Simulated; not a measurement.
H₄MoN₂O₂ (MoO2(NH2)2)

Input file:

```
crystal:
  periodic: [false, false, false]
  atoms:
    - {symbol: Mo, position_ang: [0.538075, 0.000745, 0.370950]}
    - {symbol: O, position_ang: [0.481739, 0.004022, 2.051472]}
    - {symbol: O, position_ang: [2.088826, -0.000472, -0.279061]}
    - {symbol: N, position_ang: [-0.358306, 1.591808, -0.250299]}
    - {symbol: H, position_ang: [-0.121511, 2.082939, -1.107327]}
    - {symbol: H, position_ang: [-1.074549, 2.085193, 0.274453]}
    - {symbol: N, position_ang: [-0.358300, -1.592796, -0.243928]}
    - {symbol: H, position_ang: [-1.074203, -2.084372, 0.282975]}
    - {symbol: H, position_ang: [-0.121771, -2.087067, -1.099225]}
basis:
  gaussian: {orbitals: def2-TZVP, initial_orbitals: start.molden}
hamiltonian: {xc: pbe0, dispersion: d4}
scf: {omitted_lower_state_checks: [starts]}
output: {forces: true, orbitals: {seedname: orbitals}}
```

Launched as:

```sh
dft run in.yaml --threads 2 --pin off --events-out ev --progress --plain --max-ram 4352MiB
```

Geometry: PBE0-D4/def2-SVP; core potentials replace the inner electrons of Mo.

These are results of RKS PBE0-D4/def2-TZVP, not measurements.

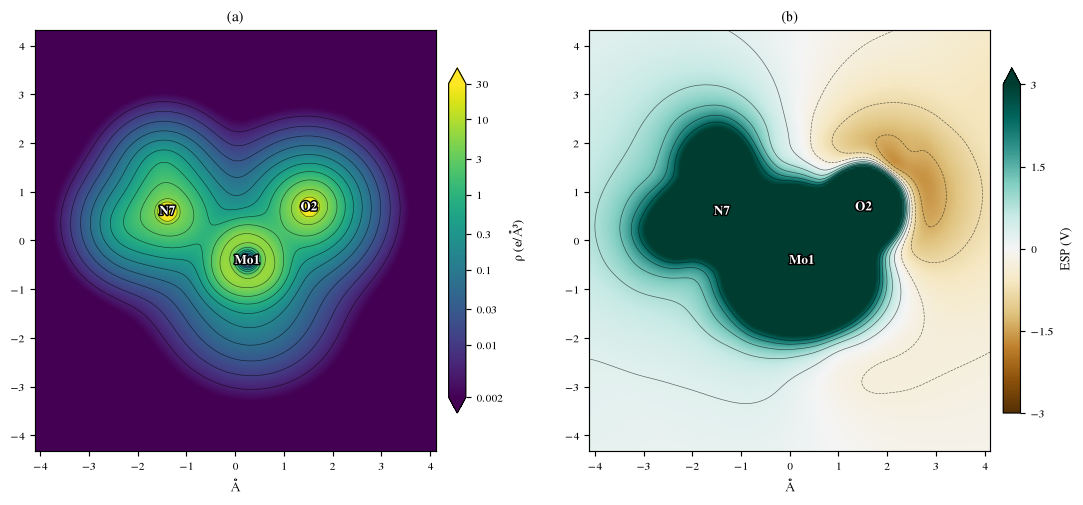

Figure 1. (a) electron density; (b) molecular electrostatic potential on the plane of atoms O2, Mo1 and N7.

**Interpret the plot.**

The section cuts through Mo, O and N sites. Mo–O (1.68 Å): ρ at the midpoint is about 2 e/Å³. Mo–N (1.93 Å): the density is about 1.1 e/Å³ at the midpoint. In this plane, outside the dense part of the molecule, the potential is most negative (−1.7 V) near O2.

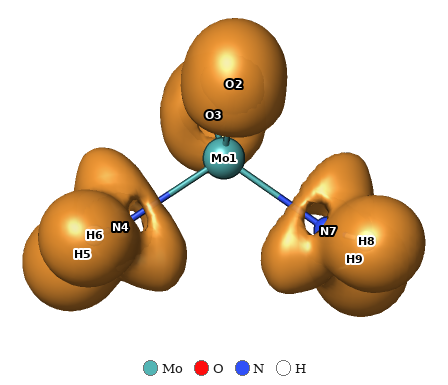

Figure 2. Isosurface of the ELF at 0.75 (orange), seen at a tilt. Core shells and regions of very low density are left out.

**Describe the localisation domains.**

At this value the surface marks out two regions wrapped around O (the valence shell of each) and two joined regions spread over several atoms (H, N), in which their bonds and any lone pairs are merged. Profiles from the grid: Mo–O (1.68 Å): the ELF peaks at about 0.80 in the valence shell of O, 0.5 Å from its nucleus, and drops to about 0.40 between the two atoms. Mo–N (1.93 Å): the ELF peaks at about 0.85 in the valence shell of N, 0.6 Å from its nucleus, and is about 0.30 at the midpoint.

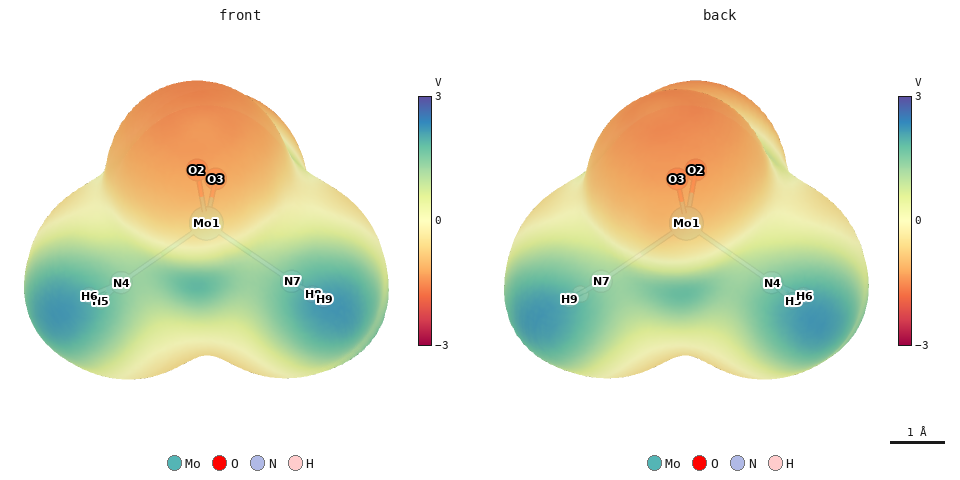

Figure 3. The electrostatic potential painted on the density surface at 0.002 e/bohr³, seen from the front and from behind; red is negative and blue positive.

**Where is the surface potential most negative and most positive?**

The most negative region (about −1.5 V) lies over O2 and O3, the most positive (about +2.2 V) over H5, H6, H8 and H9.

The PBE0-D4/def2-TZVP single point behind this (9 atoms in its input) took 5.5 s (wall time) on 2 threads of Arm Neoverse V1. The host was shared, and the program was a development build.
